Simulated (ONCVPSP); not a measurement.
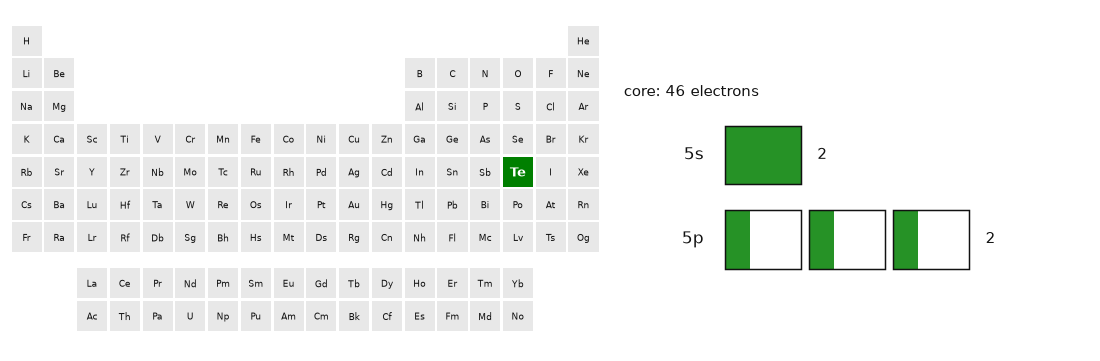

*Left, the place of tellurium in the periodic table; right, the valence shells of the reference configuration: a box for each of the 2l + 1 orbitals, shaded by the share of the shell that is filled, with the electron count at the right.*

Pseudopotential generation for Te

System: tellurium (Te, Z = 52), core [Kr] 4d10, reference valence 5s2 5p2 (an ion of charge +2), valence charge 6.
Method: ONCV potential, PBE, scalar-relativistic, made with ONCVPSP 4.0.1.

**The input**
```
# ATOM AND REFERENCE CONFIGURATION
# atsym  z   nc   nv     iexc    psfile
  Te 52.00    9    2        4      upf
#
#   n    l    f
    1    0    2.00
    2    0    2.00
    2    1    6.00
    3    0    2.00
    3    1    6.00
    3    2   10.00
    4    0    2.00
    4    1    6.00
    4    2   10.00
    5    0    2.00
    5    1    2.00
#
# PSEUDOPOTENTIAL AND OPTIMIZATION
# lmax
    1
#
#   l,   rc,      ep,       ncon, nbas, qcut
    0    1.40    0.00    3    6    5.00
    1    1.75    0.00    5   10    4.30
#
# LOCAL POTENTIAL
# lloc, lpopt,  rc(5),   dvloc0
    0    5    1.40    0.00
#
# VANDERBILT-KLEINMAN-BYLANDER PROJECTORs
# l, nproj, debl
    0    0    2.50
    1    1    0.90
#
# MODEL CORE CHARGE
# icmod, fcfact, rcfact
    0    0.00    0.00
#
# LOG DERIVATIVE ANALYSIS
# epsh1, epsh2, depsh
   -3.00    5.00    0.02
#
# OUTPUT GRID
# rlmax, drl
    6.00    0.01
#
# TEST CONFIGURATIONS
# ncnf
    4
# nvcnf
#   n    l    f
    2
    5    0    2.00
    5    1    4.00
#
    2
    5    0    2.00
    5    1    3.00
#
    2
    5    0    2.00
    5    1    1.00
#
    2
    5    0    1.00
    5    1    4.00
#
```

Hardware: 1 CPU thread, shared host.

Run as:
```bash
oncvpsp.x < Te.dat > Te.out
```

**Log (extracts)**
```
ONCVPSP  (Optimized Norm-Conservinng Vanderbilt PSeudopotential)
scalar-relativistic version 4.0.1

#   n    l    f        energy (Ha)
    1    0    2.00    -1.1630806E+03
    2    0    2.00    -1.7896724E+02
    2    1    6.00    -1.6072726E+02
    3    0    2.00    -3.6190166E+01
    3    1    6.00    -3.0261581E+01
    3    2   10.00    -2.1299928E+01
    4    0    2.00    -6.7551219E+00
    4    1    6.00    -4.9179157E+00
    4    2   10.00    -2.2412486E+00
    5    0    2.00    -1.2022540E+00
    5    1    2.00    -8.1967105E-01

Reference configufation results
  iterations    22
  all-electron total energy (Ha)   -6.79346532D+03

Begin loop to  construct optimized pseudo wave functions
and semi-local pseudopoentials for all angular momenta

Calculating optimized projector #   1

 for l=   0

    Fraction of norm inside rc  0.166572
    Optimizing pswf for qcut=   5.01 a_B^-1,  ecut=  12.54 Ha
    Residual kinetic energy error=  2.03D-03 Ha
 ERROR pspot:  first pseudo wave function has node,          program will stop
 ERROR pspot: try changing psp parameters for this l
```

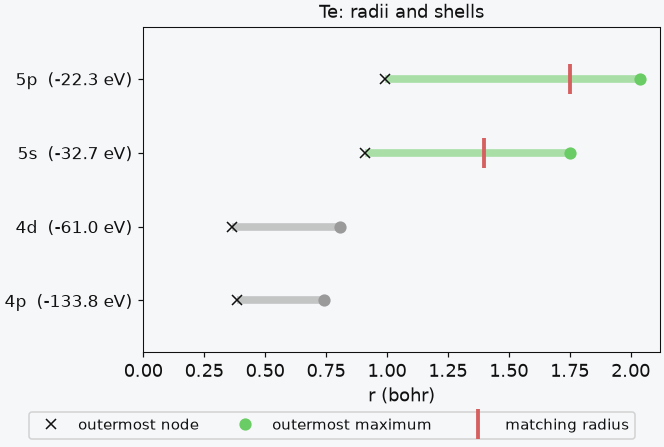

*Outer shells of the all-electron reference atom: each bar runs from the outermost node (or the nucleus) to the outermost maximum of u(r); the tick is the radius chosen for the pseudo-wave. Shells without a tick have no pseudo-wave of their own. Levels, nodes and maxima are from ld1.x, scalar-relativistic.*

- Radii against the shells: 5s: 1.40 bohr, between node and maximum; 5p: 1.75 bohr, between node and maximum.

**What the run reported**

- outcome: ended with an error

**What went wrong**

The generator stopped with the message “ERROR pspot: first pseudo wave function has node, program will stop”. In words: the optimised pseudo-wave of the first projector has a node, so the radial equation cannot be inverted for a potential. It was at work on the s channel when it stopped.

Time and hardware: the ONCVPSP run behind this lasted 0.2 s of wall time on one thread (processor not recorded).
